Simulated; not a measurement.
## Run report: W, single-point calculation

The run: single-point calculation of W (Fm-3m, 1 atom in the cell). Method and program: DFT, PBE, PAW with the program's default frozen-core files, scalar-relativistic, no spin polarisation.

Its volume is 0.97 times that of the source entry. It belongs to a series of runs on one base structure; here: volume scaled by 0.971, to set the pressure. Figures and captions count atoms from 1; the log counts them from 0 in places.

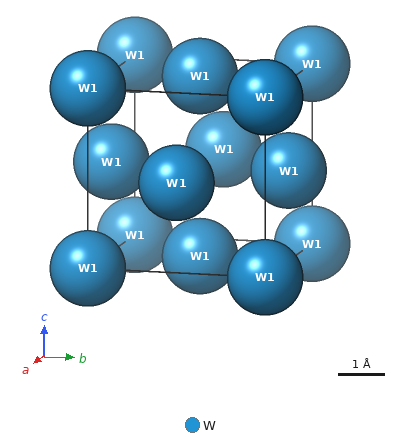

*The input geometry (spheres-only view of the cell 4 times as large as that of the calculation, set on its symmetry axes, seen slightly off an axis; atoms are numbered from 1 in the order of the input).*

### Input
```yaml
crystal:
  lattice:
    - [0.0, 1.9992822212, 1.9992822212]
    - [1.9992822212, 0.0, 1.9992822212]
    - [1.9992822212, 1.9992822212, 0.0]
  atoms:
    - { symbol: W, position: [0.0, 0.0, 0.0] }
kpoints:
  mp_grid: { grid: [17, 17, 17] }
scf:
  occupations: { method: fermi_dirac, width: 0.08 }
hamiltonian:
  xc: pbe
  pseudopotentials: { kind: paw }
output:
  forces: true
  stress: true
  eigenvalues: true
```

Command:
```bash
dft run input.yaml --threads 1 --pin off --max-ram 3584MiB --backend cpu --events-out ev --progress --plain --runs-dir out
```

### The program's output
```
Engine: dft, aarch64-unknown-linux-gnu
Pseudopotentials: kind: paw
Pseudopotential: W, paw, valence charge 14, recommended cutoff 420 eV (normal), W.paw
Functional definition: PBE
  parameter kappa = 0.804
  parameter beta = 0.06672455060314922
  exchange = pbe_x(kappa = kappa, mu = beta*pi^2/3)
  correlation = pbe_c(beta = beta)
Crystal: 1 atoms, lattice volume = 15.983 Å³
Basis set: ecut = 420 eV, 331 PW (Γ), exchange–correlation on 40×40×40 points (8 copies of the dense FFT grid, shifted against one another)
Bands: 11, of which v1, the nominal top of the filled ones, is band 7 counted from 1 (6 counted from 0)
Symmetry: 48 space group operations
Space group: Fm-3m (ITA 225), of the structure as read, at distance tolerance 2.5e-5 Å
k-points: 165 of 4913
Non-local potential: W, projectors of the file, l = 0: 3, l = 1: 2, l = 2: 2, l = 3: 1
PAW form: soft (Blöchl's): semilocal exchange-correlation on the pseudo side does not see the compensation charge
PAW one-centre angular grid: W, 590 points (default); XC on 64 Gauss nodes
Initial density: superposition of atomic densities (neutral atoms: chi_scale 0, normalization atom), corrected by the library's trained network
Initial wavefunctions: pseudopotential atomic-orbital guess
Functional: x = pbe(κ = 0.804, μ = 0.2195149727645171), c = pbe(β = 0.06672455060314922)
SCF iter   1: F=—  HF=-10384.338976 eV  |F-HF|=—  |Δ(HF+E_count)|=         —  Δρ=3.10e-3  dr2=1.45e-3  ethr=1.77e-3  ⟨swp⟩=5.1  Hψ=9698  notcnv=0
preconditioner: auto → none  [metal: Δε(μ)=0.008 eV  Ē_g=8.754 eV  σ=0.080 eV  W_gap=0.02  n_scr=0 (ndim 8)  ℏωp=22.8 eV  f_vac=0.000  D(μ)=1.31/eV (n_scr^D=14)]
SCF iter   2: F=—  HF=-10384.338221 eV  |F-HF|=—  |Δ(HF+E_count)|=   7.56e-4  Δρ=9.71e-4  dr2=7.34e-5  ethr=1.03e-5  ⟨swp⟩=2.3  Hψ=3624  notcnv=0
SCF iter   3: F=—  HF=-10384.338238 eV  |F-HF|=—  |Δ(HF+E_count)|=   1.73e-5  Δρ=3.15e-4  dr2=4.18e-6  ethr=5.24e-7  ⟨swp⟩=2.7  Hψ=2713  notcnv=0
iter 4 did not close the SCF: its close was put off for the readings that it lacked (scf_convergence_deferred on its scf_iter line)
SCF iter   4: F=-10384.338242 eV  HF=-10384.338243 eV  |F-HF|=5.67e-8  |Δ(HF+E_count)|=   4.59e-6  Δρ=2.83e-5  dr2=7.07e-8  ethr=2.98e-8  ⟨swp⟩=2.6  Hψ=2931  notcnv=0
iter 5 did not close the SCF: its close was put off for the readings that it lacked (scf_convergence_deferred on its scf_iter line)
SCF iter   5: F=-10384.338243 eV  HF=-10384.338243 eV  |F-HF|=5.64e-10  |Δ(HF+E_count)|=   3.56e-8  Δρ=3.63e-6  dr2=4.01e-10  ethr=5.05e-10  ⟨swp⟩=2.0  Hψ=2909  notcnv=0
SCF iter   6: F=-10384.338243 eV  HF=-10384.338243 eV  |F-HF|=3.64e-12  |Δ(HF+E_count)|=  6.00e-10  Δρ=5.04e-7  dr2=1.80e-11  ethr=2.87e-12  ⟨swp⟩=1.0  Hψ=5019  notcnv=0
SCF 1 converged in 6 iterations: F = -10384.338243 eV  dr2 = 1.80e-11
  greatest PAW one-centre occupation: 1.000 electrons in one spin orbital (limit 2), on the W atom at site 0 (counted from 0), in its partial waves of l = 0
```

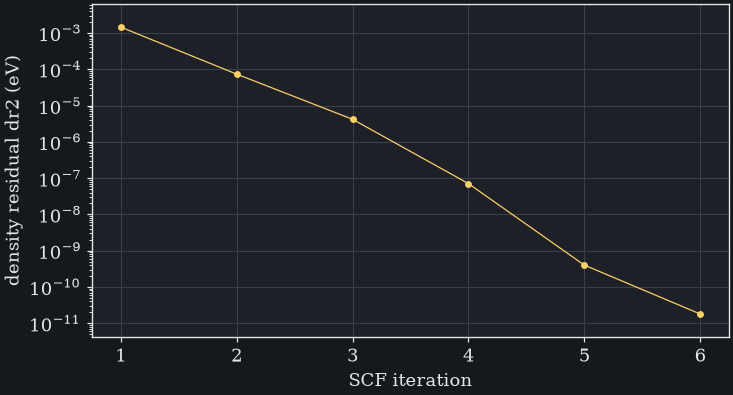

*Convergence of the self-consistent field: density residual dr2 against the SCF iteration.*

The residual falls at every step.

```
SCF converged after 6 iterations
Free energy (F): -10384.338243 eV
Harris-Foulkes:  -10384.338243 eV  (|F-HF|=3.64e-12)
Internal energy: -10384.311164 eV  (E = F + TS)
E sigma→0 (E₀):  -10384.324703 eV
Entropy (-TS):   -0.027079 eV (-27.079 meV/atom)
Fermi energy:    21.950226 eV
--- Per-component energies (eV) ---
  E_band       = -82.763623
  E_kinetic    = 450.518594
  E_local      = -605.924817  (includes V_loc(G=0)·N_el)
  E_nonlocal   = 0.890828
  E_hartree    = 217.786601
  E_xc         = -266.949120
  E_vxc        = -238.818182  (∫ρ·V_xc dr)
  E_paw        = -8562.552949  (= ΣΔE_a)
  E_vpaw       = -125.003080  (= ΣTr[D̂ρ^β])
  E_aug_tail   = -0.000072  (compensation charges beyond the density's cutoff)
  E_ewald      = -1618.080228
  E_smearing   = -0.027079  (= −TS)
  E_closure    = 0.000000  (closes the sum)
  Σ components = -10384.338243   (vs F -10384.338243, Δ=0.00e0)
--- Forces (eV/Å), atoms counted from 1 ---
  atom   1  W     -0.00000000    -0.00000000    -0.00000000
  max |Σ_I F_I| component: 1.23e-31 eV/Å
--- Stress (GPa, compression-positive) ---
        8.723345      -0.000000       0.000000
       -0.000000       8.723345      -0.000000
        0.000000      -0.000000       8.723345
  P = ⅓ Tr σ = 8.7233 GPa (87.233 kbar)
--- Band table (eV; the first three rows and the last of 165) ---
  k-point 0: bands = ["-51.5943", "-15.2284", "-15.2284", "-15.2284", "12.8232", "21.3474", "21.3474", "21.3474", "24.5972", "24.5972", "34.7653"]
  k-point 1: bands = ["-51.5903", "-15.2741", "-15.2342", "-15.2342", "12.9807", "21.2247", "21.4218", "21.4218", "24.5276", "24.5276", "35.0807"]
  k-point 2: bands = ["-51.5787", "-15.4034", "-15.2507", "-15.2507", "13.4332", "20.9150", "21.6119", "21.6119", "24.3771", "24.3771", "35.9078"]
  k-point 164: bands = ["-51.4345", "-16.0929", "-16.0150", "-15.6903", "18.0936", "19.6028", "20.0993", "23.3581", "27.8042", "31.7995", "33.3448"]
```

### Summary

```csv
quantity,value
outcome,converged
space group (tolerance 0.01 Å),Fm-3m (225)
electrons treated,14
free energy,−10384.3382 eV
Fermi energy,21.950 eV
pressure,8.72 GPa
largest force (length of the vector),under 0.001 eV/Å
hardware,"1 thread of Arm Neoverse V1, 24 GiB of memory available, shared host"
wall time,1.8 s
peak memory,0.28 GiB
```

### Notes

Spin–orbit coupling is left out, which matters for W. The cell is under a pressure of 8.7 GPa at this level, so it is not at its equilibrium volume.
